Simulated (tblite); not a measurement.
## Run report: C4H10Ge, dissociation calculation

C4H10Ge, SMILES C[C@@H]1C[C@@H]1[GeH3], computed with GFN2-xTB, R-SCC (tblite 0.8.0).

The geometry comes from this level: GFN2-xTB.

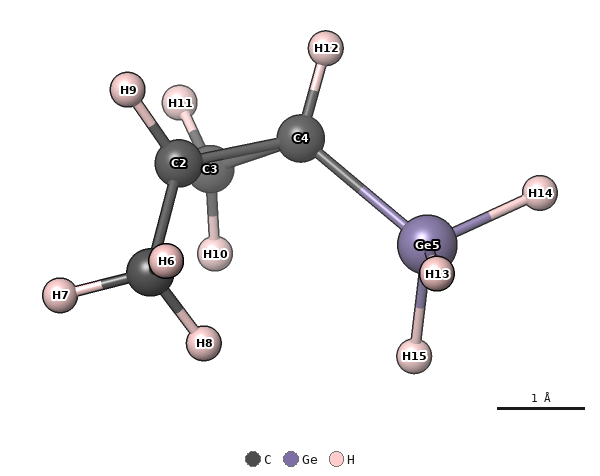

*The structure as given in the input (ball-and-stick view, seen at a tilt; atoms are numbered from 1 in the order of the input). Sticks mark near contacts.*

Input file (script.py):
```python
import json
import numpy as np
from tblite.interface import Calculator
from tblite.interface import symbols_to_numbers

symbols = list(map(str, np.loadtxt("start.xyz", skiprows=2, usecols=0, dtype=str, ndmin=1)))
numbers = np.array(symbols_to_numbers(symbols))
positions = np.loadtxt("start.xyz", skiprows=2, usecols=(1, 2, 3), ndmin=2) / 0.5291772

def run(atoms, charge, uhf):
    xtb = Calculator("GFN2-xTB", numbers[atoms], positions[atoms], charge=charge, uhf=uhf)
    xtb.set("verbosity", 0)
    return xtb.singlepoint()

sp = run(list(range(len(numbers))), 0, 0)
a, b = [0, 1, 2, 3, 4, 5, 7, 8, 9, 10, 11, 12, 13, 14], [6]  # atoms on either side of the bond
channels = [[0, 1, 0, 1], [1, 0, -1, 0]]  # charge and unpaired electrons of a, then of b
print(f"whole molecule: E = {sp.get('energy'):.8f} Eh")
print("fragment a:", " ".join(symbols[i] for i in a), "  fragment b:", " ".join(symbols[i] for i in b))
de = []
for qa, na, qb, nb in channels:
    ea, eb = run(a, qa, na).get("energy"), run(b, qb, nb).get("energy")
    de.append(float(ea + eb - sp.get("energy")))
    print(f"a({qa:+d}, {na}) + b({qb:+d}, {nb}): E(a) = {ea:.6f}, E(b) = {eb:.6f} Eh, snapping energy {de[-1] * 627.5095:.3f} kcal/mol")
out = {k: np.asarray(sp.get(k)).tolist() for k in ("energy", "gradient", "charges", "dipole", "orbital-energies", "orbital-occupations")}
out.update(symbols=symbols, positions=(positions * 0.529177210903).tolist(), snap=de)
json.dump(out, open("results.json", "w"))
```

File start.xyz:
```
15

C      0.694320     1.328640     0.845810
C      0.833240    -0.168650     0.761320
C      1.160270    -0.813590    -0.543040
C     -0.209710    -0.991020     0.057590
Ge    -1.770850    -0.181110    -0.789970
H      0.057820     1.605880     1.685070
H      1.668470     1.795750     0.984490
H      0.249090     1.718530    -0.068830
H      1.278370    -0.611550     1.646550
H      1.249840    -0.170480    -1.407880
H      1.834590    -1.657580    -0.557970
H     -0.403820    -1.966860     0.490200
H     -2.553870     0.680960     0.150240
H     -2.697940    -1.240230    -1.293980
H     -1.389810     0.671300    -1.959600
```

Run as:
```bash
python script.py
```

Log:
```
whole molecule: E = -15.55136151 Eh
fragment a: C C C C Ge H H H H H H H H H   fragment b: H
a(+0, 1) + b(+0, 1): E(a) = -14.945511, E(b) = -0.393483 Eh, snapping energy 133.263 kcal/mol
a(+1, 0) + b(-1, 0): E(a) = -14.481775, E(b) = -0.610747 Eh, snapping energy 287.926 kcal/mol
```

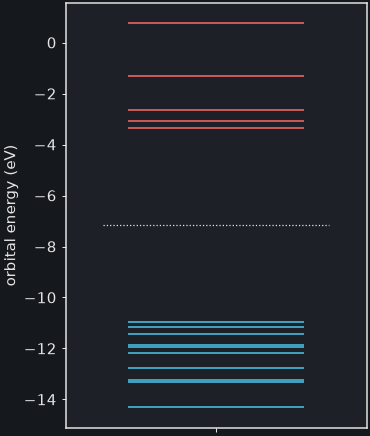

*Orbital energies near the frontier; the dotted line parts filled from empty levels, and levels within 0.02 eV of each other stand side by side.*

Highest filled −10.97 eV, lowest empty −3.34 eV, 7.63 eV apart.

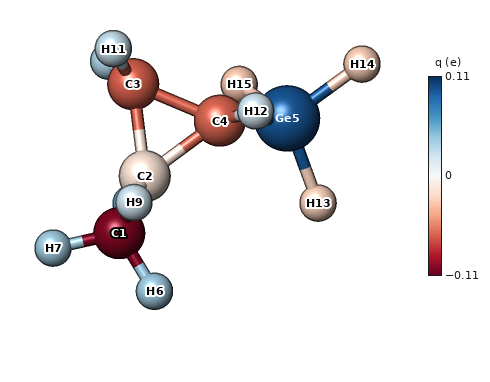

*Mulliken charges, as the colour of each atom (ball-and-stick view, seen at a tilt; atoms are numbered from 1 in the order of the input).*

By element: C −0.10 to −0.01, Ge +0.09 and H −0.03 to +0.05 e.

Summary:

| quantity | value |
| --- | --- |
| outcome | converged |
| total energy | −15.551362 hartree |
| basis functions | 35 |
| largest force | 0.022 eV/Å |
| HOMO | −10.97 eV |
| LUMO | −3.34 eV |
| dipole moment | 1.09 D |
| hardware | 1 thread of Intel Xeon @ 2.50GHz (Skylake/Cascade Lake), 189 GiB of memory available, shared host |
| peak memory | 0.069 GiB |

The tblite run behind this (15 atoms in its input) needed 0.47 s on one thread of Intel Xeon at 2.5 GHz (Skylake/Cascade Lake). The machine was shared with other jobs.
